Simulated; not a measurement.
**Sb: single-point calculation**

Sb (3 atoms in the cell), computed with DFT, PBE, plane waves, norm-conserving potentials, no spin polarisation.

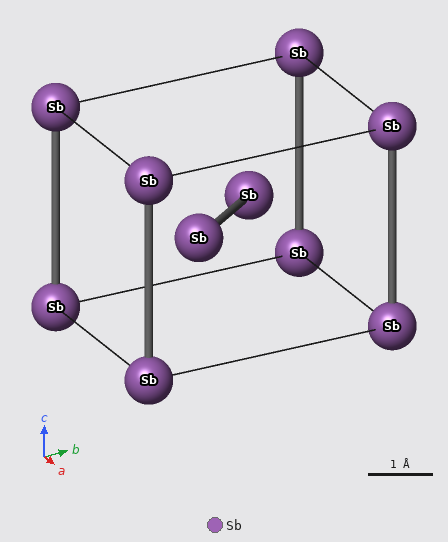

The structure as given in the input (ball-and-stick view of the cell of the calculation, seen slightly off an axis). Near neighbours in the crystal (not all of them lie inside the picture): Sb has 2 Sb at 3.21 Å; Sb has 5 Sb at 3.15 to 3.21 Å.

**Results in brief**

- outcome: converged
- space group (tolerance 0.01 Å): P6/mmm (191)
- electrons treated: 45
- free energy: −7578.8724 eV
- Fermi energy: 11.458 eV
- pressure: −2.35 GPa
- largest force (length of the vector): under 0.001 eV/Å
- hardware: 1 thread of Arm Neoverse V1, 24 GiB of memory available, shared host
- wall time: 7.6 s
- peak memory: 0.3 GiB

**Notes**

Settings chosen away from the usual ones: scf.mixing.algorithm = "broyden", scf.mixing.beta = 0.9, scf.mixing.ndim = 2, basis.ecutwfc = "500 eV". Warnings of the run: the cutoff is below the recommended one.

**The input**
```yaml
crystal:
  lattice:
    - [5.4563442636, 0.0, 0.0]
    - [-2.7281721318, 4.7253327441, 0.0]
    - [0.0, 0.0, 3.2141903864]
  atoms:
    - { symbol: Sb, position: [0.0, 0.0, 0.0] }
    - { symbol: Sb, position: [0.3333333333, 0.6666666667, 0.5] }
    - { symbol: Sb, position: [0.6666666667, 0.3333333333, 0.5] }
kpoints:
  mp_grid: { grid: [7, 7, 9] }
scf:
  occupations: { method: fermi_dirac, width: 0.1 }
  mixing: { algorithm: broyden, beta: 0.9, ndim: 2 }
hamiltonian:
  xc: pbe
  pseudopotentials: { kind: nc }
output:
  forces: true
  stress: true
  eigenvalues: true
basis:
  ecutwfc: "500 eV"
```

Launched with:
```bash
dft run input.yaml --threads 1 --pin off --max-ram 3072MiB --backend cpu --events-out ev --progress --plain --runs-dir out
```

**Output**
```
Warning: basis.ecutwfc = 500 eV is below the records' recommended 1088.45545 eV, and the density's cutoff is lower with it unless basis.ecutrho_ratio is high enough to keep the records' density cutoff: compare with a run at a higher cutoff
Engine: dft, aarch64-unknown-linux-gnu
Pseudopotentials: kind: nc
Pseudopotential: Sb, nc, valence charge 15, recommended cutoff 1088.45545 eV (normal), Sb.nc.paw
Functional definition: PBE
  parameter kappa = 0.804
  parameter beta = 0.06672455060314922
  exchange = pbe_x(kappa = kappa, mu = beta*pi^2/3)
  correlation = pbe_c(beta = beta)
Crystal: 3 atoms, lattice volume = 82.872 Å³
Basis set: ecut = 500 eV, 2099 PW (Γ), exchange–correlation on 80×80×48 points (8 copies of the dense FFT grid, shifted against one another)
Bands: 27, of which v1, the nominal top of the filled ones, is band 23 counted from 1 (22 counted from 0)
Symmetry: 24 space group operations
Space group: P6/mmm (ITA 191), of the structure as read, at distance tolerance 4.4e-5 Å
k-points: 40 of 441
Non-local potential: Sb, projectors of the file, l = 0: 3, l = 1: 3, l = 2: 2, l = 3: 2
Initial density: superposition of atomic densities (chi_scale 0.1, normalization cell)
Initial wavefunctions: pseudopotential atomic-orbital guess
Functional: x = pbe(κ = 0.804, μ = 0.2195149727645171), c = pbe(β = 0.06672455060314922)
SCF iter   1: F=—  HF=-7588.506047 eV  |F-HF|=—  |Δ(HF+E_count)|=         —  Δρ=2.95e-1  dr2=1.86e1  ethr=3.10e-3  ⟨swp⟩=13.0  Hψ=8033  notcnv=0
preconditioner: auto → Kerker (q_TF=auto, 2.464 Å⁻¹)  [metal: Δε(μ)=0.080 eV  Ē_g=20.074 eV  σ=0.100 eV  W_gap=0.19  n_scr=26 (ndim 2)  ℏωp=27.4 eV  f_vac=0.000  D(μ)=1.94/eV (n_scr^D=8)]
SCF iter   2: F=—  HF=-7578.897900 eV  |F-HF|=—  |Δ(HF+E_count)|=    9.61e0  Δρ=3.61e-2  dr2=1.20e-1  ethr=3.10e-3  ⟨swp⟩=5.7  Hψ=3985  notcnv=0  κ⁻¹=1.0e0(r=1)
SCF iter   3: F=—  HF=-7578.873241 eV  |F-HF|=—  |Δ(HF+E_count)|=   2.47e-2  Δρ=5.46e-3  dr2=3.96e-3  ethr=2.68e-4  ⟨swp⟩=2.7  Hψ=1483  notcnv=0  κ⁻¹=4.5e-3(r=2)
SCF iter   4: F=—  HF=-7578.872411 eV  |F-HF|=—  |Δ(HF+E_count)|=   8.30e-4  Δρ=4.33e-4  dr2=1.61e-4  ethr=8.80e-6  ⟨swp⟩=2.9  Hψ=1567  notcnv=0  κ⁻¹=5.4e-3(r=2)
SCF iter   5: F=—  HF=-7578.872382 eV  |F-HF|=—  |Δ(HF+E_count)|=   2.91e-5  Δρ=1.08e-4  dr2=1.16e-5  ethr=3.59e-7  ⟨swp⟩=3.1  Hψ=1665  notcnv=0  κ⁻¹=2.3e-2(r=2)
SCF iter   6: F=—  HF=-7578.872424 eV  |F-HF|=—  |Δ(HF+E_count)|=   4.25e-5  Δρ=2.78e-5  dr2=3.16e-7  ethr=2.57e-8  ⟨swp⟩=3.6  Hψ=2570  notcnv=0  κ⁻¹=7.4e-3(r=2)
SCF iter   7: F=-7578.872424 eV  HF=-7578.872424 eV  |F-HF|=3.34e-10  |Δ(HF+E_count)|=   3.91e-8  Δρ=7.43e-6  dr2=5.62e-8  ethr=2.22e-10  ⟨swp⟩=12.4  Hψ=6519  notcnv=0
SCF 1 converged in 7 iterations: F = -7578.872424 eV  dr2 = 5.62e-8
```

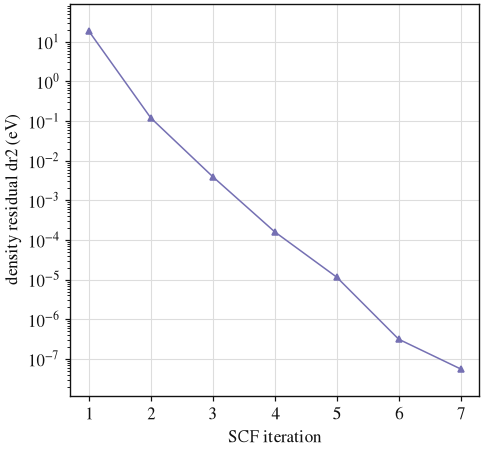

Convergence of the self-consistent field: density residual dr2 against the SCF iteration. The residual falls at every step.

```
SCF converged after 7 iterations
Stability not checked: this state was not tested for a lower state beside it, because the mixer in use, unlike msr1, does not test its closes by its own steps (another_mixer; see scf.mixing.algorithm and scf.lower_state_search)
Free energy (F): -7578.872424 eV
Harris-Foulkes:  -7578.872424 eV  (|F-HF|=3.34e-10)
Internal energy: -7578.806714 eV  (E = F + TS)
E sigma→0 (E₀):  -7578.839569 eV
Entropy (-TS):   -0.065710 eV (-21.903 meV/atom)
Fermi energy:    11.457599 eV
--- Per-component energies (eV) ---
  E_band       = -393.507127
  E_kinetic    = 4443.070003
  E_local      = -3067.956741  (includes V_loc(G=0)·N_el)
  E_nonlocal   = -3857.997850
  E_hartree    = 1620.862884
  E_xc         = -2080.520256
  E_vxc        = -1152.360516  (∫ρ·V_xc dr)
  E_ewald      = -4636.264756
  E_smearing   = -0.065710  (= −TS)
  E_closure    = -0.000000  (closes the sum)
  Σ components = -7578.872424   (vs F -7578.872424, Δ=0.00e0)
--- Forces (eV/Å), atoms counted from 1 ---
  atom   1  Sb     0.00000000     0.00000000     0.00000000
  atom   2  Sb    -0.00000000    -0.00000000     0.00000000
  atom   3  Sb     0.00000000     0.00000000    -0.00000000
  max |Σ_I F_I| component: 9.25e-18 eV/Å
--- Stress (GPa, compression-positive) ---
       -3.141499       0.000000      -0.000000
        0.000000      -3.141499      -0.000000
       -0.000000      -0.000000      -0.769043
  P = ⅓ Tr σ = -2.3507 GPa (-23.507 kbar)
--- Band table (eV; the first three rows and the last of 40) ---
  k-point 0: bands = ["-17.3538", "-17.3538", "-16.6018", "-16.6018", "-16.4554", "-16.4554", "-16.2206", "-16.1199", "-15.9319", "-15.9319", "-15.6575", "-15.6575", "-15.4975", "-15.3617", "-15.3617", "-1.4363", "2.6885", "2.8970", "7.6582", "7.6582", "7.9294", "7.9294", "13.2479", "16.2798", "16.2798", "16.8576", "16.8761"]
  k-point 1: bands = ["-16.6009", "-16.6009", "-16.3933", "-16.3933", "-16.2619", "-16.2619", "-15.9862", "-15.8951", "-15.8951", "-15.8081", "-15.8081", "-15.7966", "-15.7879", "-15.6843", "-15.6843", "-1.2638", "2.8014", "3.0577", "7.8107", "7.8107", "8.1117", "8.1117", "11.6917", "15.5444", "15.5737", "16.1520", "16.1520"]
  k-point 2: bands = ["-16.4620", "-16.4620", "-16.4597", "-16.4597", "-16.2518", "-16.2398", "-16.2398", "-16.1669", "-16.1669", "-15.8829", "-15.6317", "-15.5611", "-15.5611", "-15.5132", "-15.5132", "-0.7528", "3.0850", "3.5183", "8.2492", "8.2492", "8.6614", "8.6614", "9.4227", "13.1492", "13.2206", "15.4556", "15.4556"]
  k-point 39: bands = ["-16.6550", "-16.6385", "-16.6067", "-16.5991", "-16.5111", "-16.4494", "-16.4377", "-16.4250", "-16.3392", "-16.2506", "-16.0504", "-16.0139", "-15.9761", "-15.8422", "-15.8360", "2.2919", "2.9206", "2.9876", "6.5506", "7.0723", "7.5714", "10.5827", "10.9309", "12.2795", "12.3804", "13.1203", "15.6998"]
```
